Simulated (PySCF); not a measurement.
# Charges calculation, with input and output: MnO

- system: MnO (F-43m, 2 atoms in the cell)
- method: Kohn-Sham DFT of a periodic cell in Gaussian orbitals, PBE, DZVP-MOLOPT-SR/GTH-PBE, no spin polarisation (PySCF 2.14.0)

The structure was built on a prototype by a generator; it need not be a known phase. It belongs to a series of runs on one base structure; here: spin order = nm.

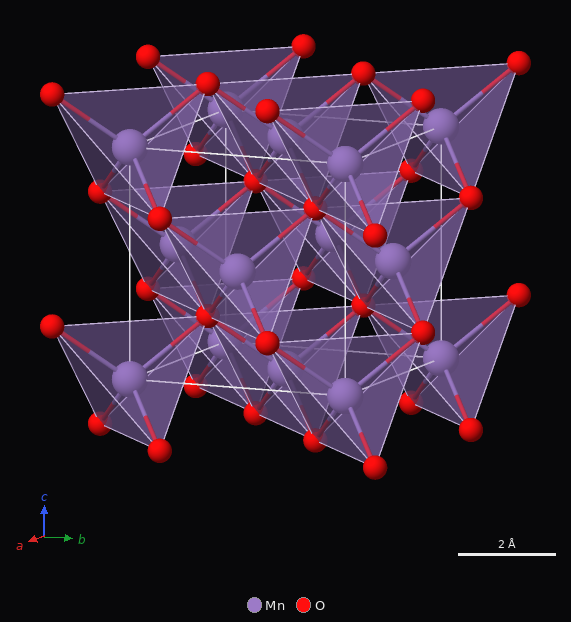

*The structure (polyhedral view of the cell 4 times as large as that of the calculation, set on its symmetry axes, seen slightly off an axis; polyhedra are completed across the faces of the cell).*

### Input
```python
import json
import numpy as np
from pyscf.pbc import gto, scf, dft, df

cell = gto.Cell()
cell.basis = {'Mn': 'DZVP-MOLOPT-SR-GTH-q15', 'O': 'DZVP-MOLOPT-SR-GTH-q6'}
cell.pseudo = {'Mn': 'GTH-PBE-q15', 'O': 'GTH-PBE-q6'}
cell.fromfile('MnO.cif')
cell.ke_cutoff = 311  # hartree
cell.exp_to_discard = 0.02
cell.precision = 1e-08
cell.space_group_symmetry = True
cell.symmorphic = False
cell.max_memory = 5040  # MB
cell.verbose = 4
cell.build()

res = {}
kpts = cell.make_kpts([2, 2, 2], space_group_symmetry=True, time_reversal_symmetry=True)
cell.space_group_symmetry = False  # the mesh holds the operations; no search on the supercells of the integral code
mf = dft.KRKS(cell, kpts, xc='pbe')
mf = mf.multigrid_numint()
mf = mf.smearing(sigma=0.00183747, method='fermi')  # hartree
mf.conv_tol = 1e-07
mf.max_cycle = 60
mf.damp = 0.85
mf.diis_start_cycle = 12

mf.kernel()
res.update(converged=bool(mf.converged), e_tot=mf.e_tot, nelec=cell.nelectron, nao=cell.nao, mesh=list(map(int, cell.mesh)), a=cell.lattice_vectors().tolist(), coords=cell.atom_coords().tolist(),
           mo_energy=[np.real(x).tolist() for x in mf.mo_energy], mo_occ=[np.real(x).tolist() for x in mf.mo_occ])
res.update(e_free=mf.e_free, e_zero=mf.e_zero)
res.update(kpts=kpts.kpts_scaled_ibz.tolist(), weights=kpts.weights_ibz.tolist())
res['parts'] = {k: float(np.real(v)) for k, v in mf.scf_summary.items() if np.isscalar(v)}
json.dump(res, open('results.json', 'w'))
if not mf.converged:
    raise SystemExit('SCF not converged')

print('levels (eV)')
for i, kp in enumerate(res['kpts'][:40]):
    print('k %7.4f %7.4f %7.4f  ' % tuple(kp), ' '.join('%.3f' % (x * 27.211386) for x in res['mo_energy'][i][:16]))

mf = mf.to_khf()  # unfold to the whole mesh
kpts = mf.kpts
# Mulliken populations
dm, s = np.asarray(mf.make_rdm1()), np.asarray(mf.get_ovlp())
sites = cell.aoslice_by_atom()[:, 2:]
tot = np.einsum('kij,kji->i', dm, s).real / len(kpts)
res['mulliken'] = [cell.atom_charge(i) - tot[a0:a1].sum() for i, (a0, a1) in enumerate(sites)]
print('Mulliken charges', np.round(res['mulliken'], 5))
res['meta_lowdin'] = mf.mulliken_meta()[1].tolist()
res['done'] = True
json.dump(res, open('results.json', 'w'))
```

### File MnO.cif
```
data_MnO
_cell_length_a 3.44575034
_cell_length_b 3.44575034
_cell_length_c 3.44575034
_cell_angle_alpha 60.00000000
_cell_angle_beta 60.00000000
_cell_angle_gamma 60.00000000
_space_group_name_H-M_alt 'P1'
_space_group_name_Hall 'P 1'
_space_group_IT_number 1
loop_
_space_group_symop_operation_xyz
'x,y,z'
loop_
_atom_site_label
_atom_site_type_symbol
_atom_site_symmetry_multiplicity
_atom_site_Wyckoff_symbol
_atom_site_fract_x
_atom_site_fract_y
_atom_site_fract_z
_atom_site_occupancy
Mn1 Mn 1 a 0.0000000000 0.0000000000 0.0000000000 1
O1 O 1 a 0.2500000000 0.2500000000 0.2500000000 1
```

Run as:
```bash
OMP_NUM_THREADS=4 python -u run.py > log
```

### Output
```
UserWarning: Electron number 21 and spin 0 are not consistent in cell

  warnings.warn('Electron number %d and spin %d are not consistent '
Discarded 0 diffused primitive functions, 0 contracted functions
time reversal: True
k-points in IBZ                         weights
  0:  0.000000,  0.000000,  0.000000    1/8
  1:  0.500000,  0.500000, -0.000000    3/8
  2:  0.500000,  0.500000,  0.500000    4/8

******** <class 'pyscf.pbc.scf.smearing.SmearingKsymAdaptedKRKS'> ********
method = SmearingKsymAdaptedKRKS
initial guess = minao
damping factor = 0.85
level_shift factor = 0
DIIS = <class 'pyscf.scf.diis.CDIIS'>
diis_start_cycle = 12
diis_space = 8
diis_damp = 0
SCF conv_tol = 1e-07
SCF conv_tol_grad = None
SCF max_cycles = 60
direct_scf = True
direct_scf_tol = 1e-13

******** PBC SCF flags ********
N kpts (BZ) = 8
N kpts (IBZ) = 3
Exchange divergence treatment (exxdiv) = ewald
    madelung (= occupied orbital energy shift) = 0.2489422480989293
    Total energy shift due to Ewald probe charge = -1/2 * Nelec*madelung = -2.61389360504
DF object = <pyscf.pbc.df.fft.FFTDF object>
XC functionals = pbe
small_rho_cutoff = 0
Uniform grid, mesh = [53 53 53]
Set gradient conv threshold to 0.000316228
nelec by numeric integration = 21.000989208387818
init E= -119.26796894621
    sigma = 0.00183747  Optimized mu = 0.688673911622  entropy = 1.32312648015
nelec by numeric integration = 20.9999999999326
    Total E(T) = -114.595531951112  Free energy = -114.597963156325  E0 = -114.596747553719
cycle= 1 E= -114.595531951112  delta_E= 4.67  |g|= 7.94  |ddm|= 8.47
    sigma = 0.00183747  Optimized mu = 0.514911741317  entropy = 0.812789994474
nelec by numeric integration = 20.99999999996007
    Total E(T) = -118.812971308909  Free energy = -118.81446478614  E0 = -118.813718047525
cycle= 2 E= -118.812971308909  delta_E= -4.22  |g|= 3.48  |ddm|=  6.7
    sigma = 0.00183747  Optimized mu = 0.388461935032  entropy = 1.12450838923
nelec by numeric integration = 20.999999999975593
    Total E(T) = -119.970918431119  Free energy = -119.972984681549  E0 = -119.971951556334
cycle= 3 E= -119.970918431119  delta_E= -1.16  |g|= 0.901  |ddm|= 2.65
    sigma = 0.00183747  Optimized mu = 0.347017774063  entropy = 1.46502135523
nelec by numeric integration = 20.999999999985523
    Total E(T) = -120.057503514101  Free energy = -120.060195446891  E0 = -120.058849480496
cycle= 4 E= -120.057503514101  delta_E= -0.0866  |g|= 0.289  |ddm|= 1.41
    sigma = 0.00183747  Optimized mu = 0.335289808963  entropy = 1.4895041045
nelec by numeric integration = 20.99999999998689
    Total E(T) = -120.065768059646  Free energy = -120.068504978753  E0 = -120.067136519199
cycle= 5 E= -120.065768059646  delta_E= -0.00826  |g|= 0.179  |ddm|= 0.166
    sigma = 0.00183747  Optimized mu = 0.327609222801  entropy = 1.50472723299
nelec by numeric integration = 20.999999999987708
    Total E(T) = -120.068890902245  Free energy = -120.071655793394  E0 = -120.07027334782
cycle= 6 E= -120.068890902245  delta_E= -0.00312  |g|= 0.113  |ddm|= 0.106
    sigma = 0.00183747  Optimized mu = 0.322618267851  entropy = 1.51919235691
nelec by numeric integration = 20.999999999988205
    Total E(T) = -120.070090650678  Free energy = -120.072882121058  E0 = -120.071486385868
cycle= 7 E= -120.070090650678  delta_E= -0.0012  |g|= 0.0716  |ddm|= 0.0706
    sigma = 0.00183747  Optimized mu = 0.319386656431  entropy = 1.53181230046
nelec by numeric integration = 20.999999999988464
    Total E(T) = -120.070549183549  Free energy = -120.073363842697  E0 = -120.071956513123
cycle= 8 E= -120.070549183549  delta_E= -0.000459  |g|= 0.0464  |ddm|= 0.0534
    sigma = 0.00183747  Optimized mu = 0.317291137849  entropy = 1.53924873524
nelec by numeric integration = 20.999999999988596
    Total E(T) = -120.070723330442  Free energy = -120.073551653815  E0 = -120.072137492129
cycle= 9 E= -120.070723330442  delta_E= -0.000174  |g|= 0.0311  |ddm|= 0.0369
    sigma = 0.00183747  Optimized mu = 0.315883035444  entropy = 1.54165259652
nelec by numeric integration = 20.999999999988653
    Total E(T) = -120.070795018579  Free energy = -120.073627758975  E0 = -120.072211388777
cycle= 10 E= -120.070795018579  delta_E= -7.17e-05  |g|= 0.0221  |ddm|= 0.0217
    sigma = 0.00183747  Optimized mu = 0.314887717077  entropy = 1.54090338727
nelec by numeric integration = 20.999999999988688
    Total E(T) = -120.070830916543  Free energy = -120.07366228029  E0 = -120.072246598417
cycle= 11 E= -120.070830916543  delta_E= -3.59e-05  |g|= 0.0165  |ddm|= 0.0131
    sigma = 0.00183747  Optimized mu = 0.309981697952  entropy = 1.5258109523
nelec by numeric integration = 20.99999999998879
    Total E(T) = -120.070883084275  Free energy = -120.073686716126  E0 = -120.0722849002
cycle= 12 E= -120.070883084275  delta_E= -5.22e-05  |g|= 0.0125  |ddm|= 0.0665
    sigma = 0.00183747  Optimized mu = 0.312712626468  entropy = 1.49257195165
nelec by numeric integration = 20.99999999998852
    Total E(T) = -120.07088377656  Free energy = -120.073626332744  E0 = -120.072255054652
cycle= 13 E= -120.07088377656  delta_E= -6.92e-07  |g|= 0.0234  |ddm|= 0.0821
    sigma = 0.00183747  Optimized mu = 0.311299141426  entropy = 1.51344866501
nelec by numeric integration = 20.999999999988553
    Total E(T) = -120.070913179284  Free energy = -120.073694095802  E0 = -120.072303637543
cycle= 14 E= -120.070913179284  delta_E= -2.94e-05  |g|= 0.0135  |ddm|= 0.0525
    sigma = 0.00183747  Optimized mu = 0.310969351506  entropy = 1.51256163878
nelec by numeric integration = 20.999999999988667
    Total E(T) = -120.070934350868  Free energy = -120.073713637503  E0 = -120.072323994186
cycle= 15 E= -120.070934350868  delta_E= -2.12e-05  |g|= 0.00235  |ddm|= 0.0223
    sigma = 0.00183747  Optimized mu = 0.310886356807  entropy = 1.51239145587
nelec by numeric integration = 20.99999999998869
    Total E(T) = -120.070935281831  Free energy = -120.07371425576  E0 = -120.072324768796
cycle= 16 E= -120.070935281831  delta_E= -9.31e-07  |g|= 4.61e-06  |ddm|= 0.00488
    sigma = 0.00183747  Optimized mu = 0.310885820009  entropy = 1.51238841501
nelec by numeric integration = 20.999999999988695
    Total E(T) = -120.07093528742  Free energy = -120.073714255761  E0 = -120.072324771591
cycle= 17 E= -120.07093528742  delta_E= -5.59e-09  |g|= 1.2e-06  |ddm|= 7.81e-06
    sigma = 0.00183747  Optimized mu = 0.31088541605  entropy = 1.51238946957
```

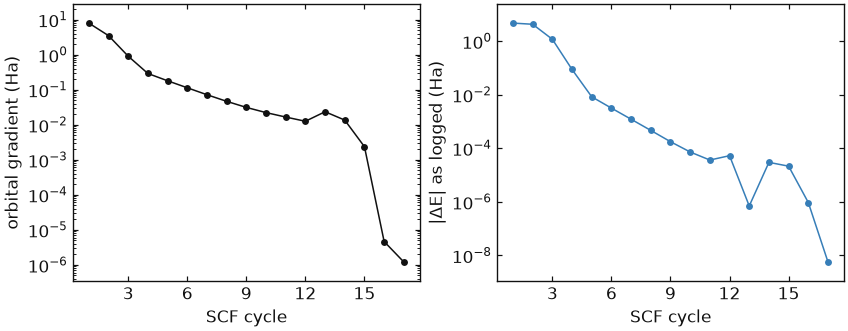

*Convergence of the self-consistent field: orbital gradient and size of the energy change against the SCF cycle.*

The residual falls almost steadily, with no more than small rises.

```
nelec by numeric integration = 20.99999999998868
    Total E(T) = -120.070935285476  Free energy = -120.073714255754  E0 = -120.072324770615
Extra cycle  E= -120.070935285476  delta_E= 1.94e-09  |g|= 7.65e-06  |ddm|= 1.94e-05
converged SCF energy = -120.070935285476
levels (eV)
k  0.0000  0.0000  0.0000   -73.380 -39.225 -39.225 -39.225 -10.616 3.639 3.639 3.639 8.157 8.157 8.270 10.110 10.110 10.110 23.679 23.679
k  0.5000  0.5000 -0.0000   -73.378 -39.249 -39.234 -39.234 -10.160 2.594 4.061 4.061 7.618 8.472 8.484 8.932 8.932 14.456 17.110 20.949
k  0.5000  0.5000  0.5000   -73.379 -39.250 -39.229 -39.229 -10.265 2.679 3.844 3.844 8.278 8.303 8.303 9.488 9.488 13.945 15.379 23.045
Mulliken charges [ 0.5354 -0.5354]
 ** Mulliken pop on meta-lowdin orthogonal AOs **
 ** Mulliken pop  **
pop of  0 Mn 3s           1.99600
pop of  0 Mn 4s           0.57170
pop of  0 Mn 5s           0.00152
pop of  0 Mn 3px          1.99989
pop of  0 Mn 3py          1.99989
pop of  0 Mn 3pz          1.99989
pop of  0 Mn 4px          0.02935
pop of  0 Mn 4py          0.02935
pop of  0 Mn 4pz          0.02935
pop of  0 Mn 3dxy         1.05757
pop of  0 Mn 3dyz         1.28022
pop of  0 Mn 3dz^2        0.83491
pop of  0 Mn 3dxz         1.28023
pop of  0 Mn 3dx2-y2      1.05757
pop of  0 Mn 4dxy         0.00285
pop of  0 Mn 4dyz         0.00197
pop of  0 Mn 4dz^2        0.00373
pop of  0 Mn 4dxz         0.00197
pop of  0 Mn 4dx2-y2      0.00285
pop of  0 Mn 4f-3         0.00252
pop of  0 Mn 4f-2         0.00138
pop of  0 Mn 4f-1         0.00122
pop of  0 Mn 4f+0         0.00280
pop of  0 Mn 4f+1         0.00122
pop of  0 Mn 4f+2         0.00137
pop of  0 Mn 4f+3         0.00119
pop of  1 O 2s            1.93879
pop of  1 O 3s            0.01200
pop of  1 O 2px           1.61181
pop of  1 O 2py           1.61181
pop of  1 O 2pz           1.61181
pop of  1 O 3px           0.00518
pop of  1 O 3py           0.00518
pop of  1 O 3pz           0.00518
pop of  1 O 3dxy          0.00106
pop of  1 O 3dyz          0.00152
pop of  1 O 3dz^2         0.00060
pop of  1 O 3dxz          0.00152
pop of  1 O 3dx2-y2       0.00106
 ** Mulliken atomic charges  **
charge of    0Mn =      0.80752
charge of    1O =     -0.80752
```

### Results in brief

```csv
quantity,value
outcome,converged
space group (tolerance 0.01 Å),F-43m (216)
electrons treated,21
free energy,−3267.3722 eV
total energy,−3267.2966 eV
Fermi energy of the self-consistent step,8.460 eV
gap on the k-point mesh,none (metallic)
hardware,"4 threads of Intel Xeon @ 2.70GHz, 189 GiB of memory available, shared host"
wall time,18 min (CPU time 72 min)
peak memory,0.46 GiB
```

### Notes

Points of doubt noted for this run: coarse mesh. The run has no spin polarisation, so a magnetic state may lie lower. The k-point mesh is coarse for a cell of this size, so the results may not be converged.
